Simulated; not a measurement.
**C5H12S (3-Methyl-1-butanethiol) at wB97X/6-31G(d) (spherical functions)**

Aim: the electronic atomisation energy of C5H12S (3-Methyl-1-butanethiol) at wB97X/6-31G* (spherical functions), from 4 runs. 

Program for the calculation: unnamed code.

31 further runs of the same task are left out: 31 set aside as unsound or not needed. Runs told in other sessions of the task aren't counted.

## 1. Starting point

C5H12S: 18 atoms, total charge 0, spin state singlet. As SMILES, `CC(C)CCS`. The coordinates come from a PBE0-D4/def2-TZVP relaxation. This is one conformer, not always the lowest.

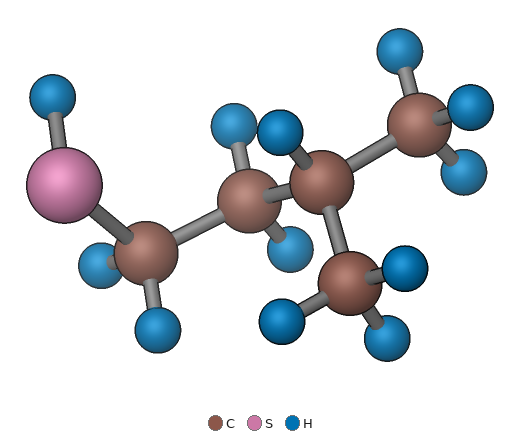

Viewed from a chosen angle; carbon brown, sulfur pink, hydrogen blue.

## 2. A single-point energy at wB97X/6-31G(d) (spherical functions)

job.yaml

```yaml
crystal:
  periodic: [false, false, false]
  atoms:
    - {symbol: C, position_ang: [0.561390, -0.683430, 1.839870]}
    - {symbol: C, position_ang: [-0.177310, -0.098980, 0.645160]}
    - {symbol: C, position_ang: [-1.360740, -0.974080, 0.260000]}
    - {symbol: C, position_ang: [0.790510, 0.102070, -0.516320]}
    - {symbol: C, position_ang: [0.211800, 0.740710, -1.767020]}
    - {symbol: S, position_ang: [-0.522930, 2.381780, -1.526760]}
    - {symbol: H, position_ang: [-0.102530, -0.789750, 2.701290]}
    - {symbol: H, position_ang: [0.961460, -1.675480, 1.605660]}
    - {symbol: H, position_ang: [1.400210, -0.049490, 2.139550]}
    - {symbol: H, position_ang: [-0.563890, 0.886970, 0.927390]}
    - {symbol: H, position_ang: [-2.012760, -1.144440, 1.120120]}
    - {symbol: H, position_ang: [-1.971030, -0.519080, -0.523210]}
    - {symbol: H, position_ang: [-1.023260, -1.952410, -0.098940]}
    - {symbol: H, position_ang: [1.208140, -0.873100, -0.802800]}
    - {symbol: H, position_ang: [1.638410, 0.705870, -0.172380]}
    - {symbol: H, position_ang: [0.970930, 0.807300, -2.548080]}
    - {symbol: H, position_ang: [-0.604750, 0.140230, -2.174440]}
    - {symbol: H, position_ang: [0.596370, 2.995330, -1.109050]}
basis:
  gaussian: {orbitals: 6-31G_st_-spherical.json}
magnetization: {spin_polarized: false}
hamiltonian: {xc: {name: wB97X}}
accuracy: high
output: {orbitals: {seedname: orbitals}}
```

The basis set 6-31G* is read from a file made from the Basis Set Exchange's data (not shown).

Started as:

```
$ dft run job.yaml --threads 1 --pin off --max-ram 3480MiB --events-out events.jsonl --progress --plain --runs-dir runs
```

Standard output:

```text
Warning: RAYON_NUM_THREADS=1 ignored (pool sized by the plan → 1); use --threads N
Functional definition: wB97X
  name "wB97X"
  parameter omega = 0.3/bohr
  parameter cx = 0.157706
  parameter cx1 = 0.726479
  parameter cx2 = 1.04760
  parameter cx3 = -5.70635
  parameter cx4 = 13.2794
  parameter css1 = -4.33879
  parameter css2 = 18.2308
  parameter css3 = -31.7430
  parameter css4 = 17.2901
  parameter cos1 = 2.37031
  parameter cos2 = -11.3995
  parameter cos3 = 6.58405
  parameter cos4 = -3.78132
  exchange = spin_sum(e_x_unif_sr(omega)*poly(b97_u_x, 1 - cx, cx1, cx2, cx3, cx4)) + cx*exact_x_sr(omega)
      + exact_x_lr(omega)
  correlation = spin_sum(e_c_pw_same_spin*poly(b97_u_same, 1, css1, css2, css3, css4))
      + integral(e_c_pw_opposite_spin*poly(b97_u_opposite, 1, cos1, cos2, cos3, cos4))
2893 factors; integrals over basis functions are off by at most 4.0e-9 eV
497 factors; integrals over basis functions are off by at most 2.3e-9 eV
mean field evaluation 1: about -16211.3370 eV, gradient 3.4e1 eV
mean field evaluation 2: about -16213.1468 eV, gradient 2.3e1 eV
mean field evaluation 4: about -16214.3557 eV, gradient 8.4e-1 eV
mean field evaluation 8: about -16214.6428 eV, gradient 7.4e-2 eV
mean field evaluation 16: about -16214.6429 eV, gradient 5.2e-5 eV
mean field -16214.64285809 eV, -595.8771343550 hartree, gradient 3.1e-8 eV, S^2 0.000000; 0 other end points of the search recorded, 0 dependent functions left out
reference -16214.64285530 eV, -595.8771342526 hartree; 29, 29 occupied and 83, 83 virtual orbitals, 2893 factors
Total energy: -16214.64285530 eV, -595.8771342526 hartree
```

Run time: 68 s. Hardware: 1 thread of Arm Neoverse V1, shared host; peak memory 0.88 GiB.

## 3. The C atom, same level

job.yaml

```yaml
crystal:
  periodic: [false, false, false]
  atoms:
    - {symbol: C, position_ang: [0.000000, 0.000000, 0.000000]}
basis:
  gaussian:
    orbitals: 6-31G_st_-spherical.json
magnetization:
  spin_polarized: true
  initial_magnetization: 2
hamiltonian:
  xc: {name: wB97X}
accuracy: high
```

The basis set 6-31G* is read from a file made from the Basis Set Exchange's data (not shown).

Started as:

```
$ dft run job.yaml --threads 1 --pin off --max-ram 3480MiB --events-out events.jsonl --progress --plain --runs-dir runs
```

Standard output, cut to the lines that bear on the results:

```text
Warning: RAYON_NUM_THREADS=1 ignored (pool sized by the plan → 1); use --threads N
[... 2 set-up lines as earlier in the session ...]
[...]
      + exact_x_lr(omega)
[...]
      + integral(e_c_pw_opposite_spin*poly(b97_u_opposite, 1, cos1, cos2, cos3, cos4))
96 factors; integrals over basis functions are off by at most 1.1e-9 eV
55 factors; integrals over basis functions are off by at most 1.7e-9 eV
[...]
mean field -1029.49055229 eV, -37.8330799828 hartree, gradient 4.4e-9 eV, S^2 2.003607; 0 other end points of the search recorded, 0 dependent functions left out
reference -1029.49055193 eV, -37.8330799696 hartree; 4, 2 occupied and 10, 12 virtual orbitals, 96 factors
Total energy: -1029.49055193 eV, -37.8330799696 hartree
```

Wall time 1.3 s (1 thread of Arm Neoverse V1, shared host); peak memory 0.13 GiB.

## 4. The H atom

run.yaml

```yaml
crystal:
  periodic: [false, false, false]
  atoms:
    - {symbol: H, position_ang: [0.000000, 0.000000, 0.000000]}
basis:
  gaussian: {orbitals: "6-31G*"}
magnetization: {spin_polarized: true, initial_magnetization: 1}
hamiltonian: {xc: {name: wB97X}}
accuracy: high
```

Run the same way, it converges to -0.49932 Eh (log not shown).

## 5. The S atom, same level

in.yaml

```yaml
crystal:
  periodic: [false, false, false]
  atoms:
    - symbol: S
      position_ang: [0.000000, 0.000000, 0.000000]
basis:
  gaussian:
    orbitals: 6-31G_st_-spherical.json
magnetization:
  spin_polarized: true
  initial_magnetization: 2
hamiltonian:
  xc: {name: wB97X}
accuracy: high
```

The basis set 6-31G* is read from a file made from the Basis Set Exchange's data (not shown).

Run the same way, it converges to -398.07864 Eh (log not shown).

## 6. Outcome

At wB97X/6-31G* (spherical functions):

| quantity | value |
| --- | --- |
| molecule: total energy | -595.87713 Eh |
| molecule: HOMO energy | -9.04 eV |
| molecule: LUMO energy | 3.34 eV |
| molecule: HOMO–LUMO gap | 12.38 eV |
| C atom: total energy | -37.83308 Eh |
| C atom: ⟨S²⟩ | 2.004 |
| H atom: total energy | -0.49932 Eh |
| H atom: ⟨S²⟩ | 0.750 |
| S atom: total energy | -398.07864 Eh |
| S atom: ⟨S²⟩ | 2.004 |
| electronic atomisation energy | 71.872 eV |

In words: Taking the molecule apart into free atoms costs 71.87 eV (1657 kcal/mol), before zero-point energy and without spin-orbit coupling.
